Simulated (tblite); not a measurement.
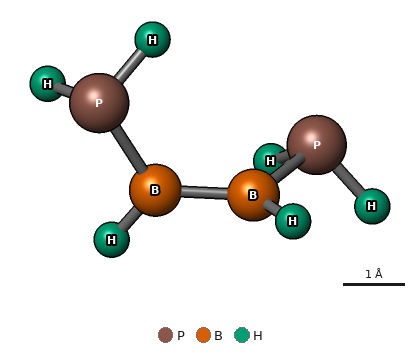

Fig. 1: The structure (ball-and-stick view, seen at a tilt). Bond lengths as drawn: B–B 1.62 Å, B–H 1.18 Å, B–P 1.89 Å and H–P 1.38 to 1.39 Å.

## Run report: B$_{2}$P$_{2}$H$_{6}$ (charge +1), energy and gradient calculation

- system: B$_{2}$P$_{2}$H$_{6}$, charge +1, multiplicity 2
- method: GFN1-xTB, R-SCC (tblite 0.8.0)

The geometry is that of the parent species in another charge or spin state. The geometry comes from this level: GFN2-xTB.

The input (calc.py):
```python
import json
import numpy as np
from tblite.interface import Calculator

symbols = ["P", "B", "B", "P", "H", "H", "H", "H", "H", "H"]
numbers = np.array([15, 5, 5, 15, 1, 1, 1, 1, 1, 1])
positions = np.array([
    [-1.261980, 0.988240, -1.277450],
    [-0.115570, -0.469080, -0.925030],
    [0.371310, -0.823790, 0.573930],
    [1.901060, -0.021860, 1.334760],
    [-2.117750, 0.383900, -2.180530],
    [-2.141740, 0.910320, -0.209490],
    [0.290970, -0.970700, -1.907940],
    [-0.132160, -1.612100, 1.286970],
    [1.354580, 0.375870, 2.543850],
    [1.851280, 1.239210, 0.760930],
]) / 0.5291772

tb = Calculator("GFN1-xTB", numbers, positions, charge=1, uhf=1)
tb.set("accuracy", 0.1)
sp = tb.singlepoint()

print(f"E(total): {sp.get('energy') * 27.211386:.8f} eV")
eps = np.atleast_2d(sp.get("orbital-energies")) * 27.211386
occ = np.atleast_2d(sp.get("orbital-occupations"))
filled = occ.sum(axis=0) if eps.shape[0] == 1 else occ[0]
homo = np.nonzero(filled > 0.5)[0].max()
print(f"HOMO {eps[0, homo]:.4f} eV")
if homo + 1 < eps.shape[1]:
    print(f"LUMO {eps[0, homo + 1]:.4f} eV, gap {eps[0, homo + 1] - eps[0, homo]:.4f} eV")
mu = sp.get("dipole") * 2.541746
print(f"|mu|: {np.linalg.norm(mu):.4f} D, components " + " ".join(f"{c:.4f}" for c in mu))
q = sp.get("charges")
g = sp.get("gradient")
print("atom     charge      dE/dx        dE/dy        dE/dz   (Eh/bohr)")
for i, s in enumerate(symbols):
    print(f"{s:<2}{i + 1:<3} {q[i]:9.4f} {g[i, 0]:12.7f} {g[i, 1]:12.7f} {g[i, 2]:12.7f}")
print(f"gradient norm {np.linalg.norm(g):.6f} Eh/bohr")
out = {k: np.asarray(sp.get(k)).tolist() for k in ("energy", "gradient", "charges", "dipole", "orbital-energies", "orbital-occupations")}
out.update(symbols=symbols, positions=(positions * 0.529177210903).tolist())
json.dump(out, open("results.json", "w"))
```

Hardware: 1 thread of Intel Xeon @ 2.50GHz (Skylake/Cascade Lake), 189 GiB of memory available, shared host.

Run as:
```bash
python calc.py
```

Log:
```
------------------------------------------------------------
  cycle        total energy    energy error   density error
------------------------------------------------------------
      1     -10.73104552039  -1.0837700E+01   3.4336363E-01
      2     -10.69970616395   3.1339356E-02   2.3911265E-01
      3     -10.44774264062   2.5196352E-01   2.6392493E-01
      4     -10.70935422972  -2.6161159E-01   9.2968896E-02
      5     -10.71266372024  -3.3094905E-03   7.9146055E-02
      6     -10.74196972300  -2.9306003E-02   3.0021907E-02
      7     -10.74520341439  -3.2336914E-03   1.4183651E-02
      8     -10.74602495933  -8.2154494E-04   4.9274419E-03
      9     -10.74608848567  -6.3526340E-05   4.1543422E-03
     10     -10.74617174825  -8.3262582E-05   6.3573790E-04
     11     -10.74617325795  -1.5097063E-06   3.6226825E-04
     12     -10.74617387926  -6.2130616E-07   7.6306837E-05
     13     -10.74617390334  -2.4080663E-08   2.3198951E-05
     14     -10.74617390624  -2.8966198E-09   3.4578160E-06
     15     -10.74617390629  -4.7347015E-11   1.8448742E-06
------------------------------------------------------------

 total:                                   0.023 sec
E(total): -292.41828619 eV
HOMO -16.7474 eV
LUMO -13.5457 eV, gap 3.2017 eV
|mu|: 0.8680 D, components -0.7695 0.3022 0.2645
atom     charge      dE/dx        dE/dy        dE/dz   (Eh/bohr)
P 1      0.0329    0.0099264    0.0048784   -0.0063144
B 2      0.2065   -0.0040561   -0.0035541   -0.0020085
B 3      0.2340    0.0108716    0.0045216    0.0042708
P 4      0.0438   -0.0099662   -0.0089311    0.0007897
H 5      0.1281   -0.0002420   -0.0014580    0.0018748
H 6      0.1140    0.0003144   -0.0073965    0.0005715
H 7      0.0103   -0.0077879    0.0057598    0.0016472
H 8      0.0022    0.0039385    0.0058714   -0.0002289
H 9      0.1225    0.0019256    0.0007155   -0.0001221
H 10     0.1054   -0.0049243   -0.0004071   -0.0004799
gradient norm 0.027716 Eh/bohr
```

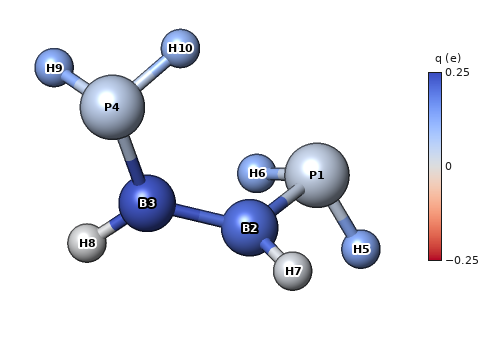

Fig. 2: Mulliken charges, as the colour of each atom (ball-and-stick view, seen at a tilt; atoms are numbered from 1 in the order of the input). By element: P +0.03 to +0.04, B +0.21 to +0.23 and H 0.00 to +0.13 e.

Key numbers:

| quantity | value |
| --- | --- |
| outcome | converged |
| total energy | −10.746174 hartree |
| basis functions | 38 |
| largest force | 0.689 eV/Å |
| peak memory | 0.067 GiB |

Remarks:

The record of the run, not the program, notes: no spin polarisation.

Timing: the tblite run behind this (10 atoms in its input) took 0.43 s of wall time on one thread of Intel Xeon at 2.5 GHz (Skylake/Cascade Lake). The machine was shared with other jobs, which can slow a run.
